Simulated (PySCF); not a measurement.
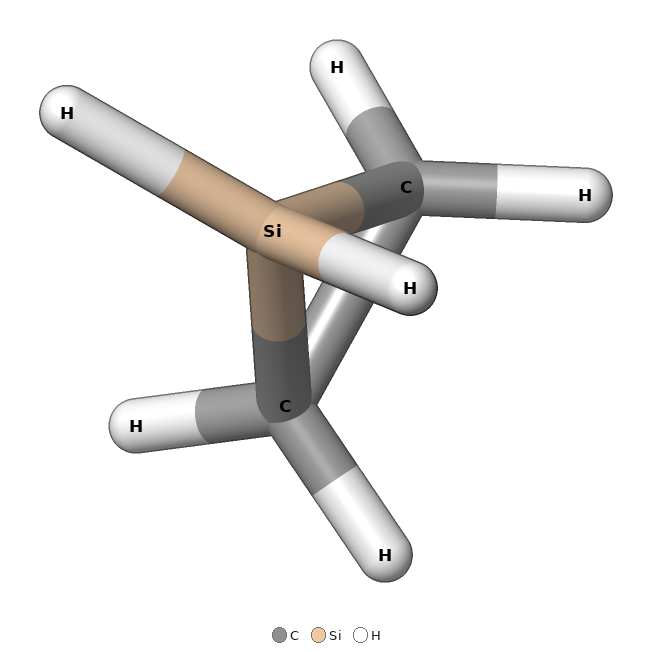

Stick drawing of a structure. Every bond is drawn as one stick, whatever its order.

The geometry was computed by an optimisation with PBE0-D3(BJ)/def2-SVP. No frequency run is at hand to confirm it as a minimum.

What does the picture show?

Formula C2H6Si. SMILES: `C1C[SiH2]1`. Independent rings (smallest set): 1 of 3 members. Among its groups: Si–H bond. The point group is C2v.

Timing: the PBE0-D3(BJ)/def2-SVP geometry optimisation behind this (9 atoms in its input) needed 13 s of wall time on one thread (processor not recorded).
